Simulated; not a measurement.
Geometry optimisation.

Program: an electronic-structure code.

```
crystal:
  lattice:
    - [3.2776889962, -2.1663016867, 0.0]
    - [3.2776889962, 2.1663016867, 0.0]
    - [0.0, 0.0, 8.8368844612]
  atoms:
    - { symbol: Sb, position: [0.85, 0.15, 0.117] }
    - { symbol: Sb, position: [0.65, 0.35, 0.617] }
    - { symbol: Sb, position: [0.15, 0.85, 0.883] }
    - { symbol: Sb, position: [0.35, 0.65, 0.383] }
basis:
  ecutwfc: 420
kpoints:
  mp_grid: { grid: [6, 6, 2] }
hamiltonian:
  xc: pbesol
scf:
  occupations: { method: gaussian, width: 0.1 }
  lower_state_search: "off"
output:
  forces: true
  stress: true
  eigenvalues: true
relax:
  adjacent_minimum: "off"
  f_tol: 0.04
  max_steps: 70
  cell: { stress_tol: 0.4 }
```

How does the optimisation go?

Answer. The optimisation met its thresholds at geometry 10, counting the start as the first. The energy fell by about 660 meV/atom from the first step to the last. Step 8 went uphill and was rejected by the line search. The largest force component goes from about 3.1 eV/Å at the start to 0.02 eV/Å at the end. The volume shrinks from 31.4 to 26.0 Å³ per atom (−17 %), overshooting to 25.7 at step 6, as the pressure goes from 4.9 GPa to about 0 GPa.

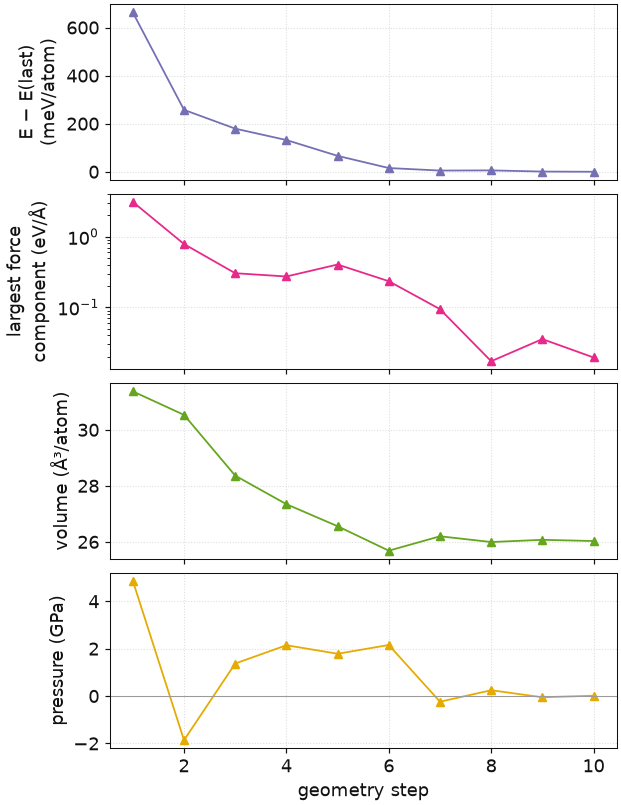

History of the run, step by step. Atoms and cell relax. A closing SCF on a freshly chosen basis isn't drawn.

Run time: the PBEsol cell relaxation behind this (4 atoms in its input) took 2.2 min of wall time on one thread (processor not recorded). The program was a development build.
